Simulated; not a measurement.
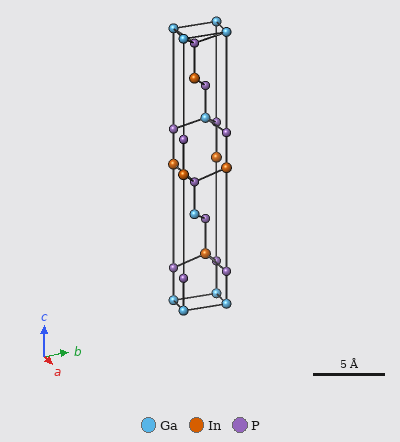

Fig. 1: The structure as given in the input (ball-and-stick view of the cell 3 times as large as that of the calculation, set on its symmetry axes, seen slightly off an axis). Near neighbours in the crystal (not all of them lie inside the picture): Ga has 4 P at 2.35 to 2.43 Å; In has 4 P at 2.50 to 2.55 Å; P has 3 Ga at 2.43 Å and 1 In at 2.55 Å; P has 1 Ga at 2.35 Å and 3 In at 2.50 Å.

# InGaP$_{2}$: single-point calculation

- system: InGaP$_{2}$ (R3m, 4 atoms in the cell)
- method: DFT, hse6, plane waves, PAW

The structure was built on a prototype by a generator; it need not be a known phase. The geometry comes from this level: r2SCAN.

### Input
```yaml
crystal:
  lattice:
    - [2.0074136418, 1.1589808065, 6.5849268861]
    - [-2.0074136418, 1.1589808065, 6.5849268861]
    - [0.0, -2.317961613, 6.5849268861]
  atoms:
    - { symbol: Ga, position: [0.9997784782, -0.0002215218, -0.0002215218] }
    - { symbol: In, position: [0.499419487, 0.499419487, 0.499419487] }
    - { symbol: P, position: [0.3701244854, 0.3701244854, 0.3701244854] }
    - { symbol: P, position: [0.8806775494, 0.8806775494, 0.8806775494] }
kpoints:
  mp_grid: { grid: [6, 6, 6] }
hamiltonian:
  xc: hse6
scf:
  occupations: { method: fixed }
  n_extra_bands: 5
output:
  forces: true
  stress: true
  eigenvalues: true
```

Machine: 4 CPU threads, shared host.

Launched with:
```bash
dft run input.yaml --threads 4 --pin off --max-ram 3686MiB --backend cpu --events-out ev --progress --plain --runs-dir out
```

### What the program printed
```
Error: YAML parse error: error: line 14 column 7: hamiltonian.xc: unknown variant `hse6`, expected one of `lda`, `lda-pw`, `pw92`, `pbe`, `pbesol`, `rpbe`, `revpbe`, `blyp`, `pbe0`, `revpbe0`, `b3lyp`, `b3lyp5`, `hse06`, `wpbeh`, `hiss`, `lc_wpbe`, `cam_b3lyp`, `hf`, `r2scan`, `r2scanh`, `r2scan0`, `r2scan50`
  --> <input>:14:7
   |
12 |   mp_grid: { grid: [6, 6, 6] }
13 | hamiltonian:
14 |   xc: hse6
   |       ^ hamiltonian.xc: unknown variant `hse6`, expected one of `lda`, `lda-pw`, `pw92`, `pbe`, `pbesol`, `rpbe`, `revpbe`, `blyp`, `pbe0`, `revpbe0`, `b3lyp`, `b3lyp5`, `hse06`, `wpbeh`, `hiss`, `lc_wpbe`, `cam_b3lyp`, `hf`, `r2scan`, `r2scanh`, `r2scan0`, `r2scan50`
15 | scf:
16 |   occupations: { method: fixed }
   |
```

### Outcome

| quantity | value |
| --- | --- |
| outcome | refused by the program |
| space group (tolerance 0.01 Å) | R3m (160) |

### Diagnosis

Some settings of this run were drawn to be unusual or wrong. The program refused the input: “YAML parse error: error: line 14 column 7: hamiltonian.xc: unknown variant `hse6`, expected one of `lda`, `lda-pw`, `pw92`, `pbe`, `pbesol`, `rpbe`, `revpbe`, `blyp`, `pbe0`, `revpbe0`, `b3lyp`, `b3lyp5`, `hse06`, `wpbeh`, `hiss`, `lc_wpbe`, `cam_b3lyp`, `hf`, `r2scan`, `r2scanh`, `r2scan0`, `r2scan50` --> …”

Cost: the run behind this (4 atoms in its input) lasted 0.01 s of wall time on 4 threads (processor not recorded). The program was a development build.
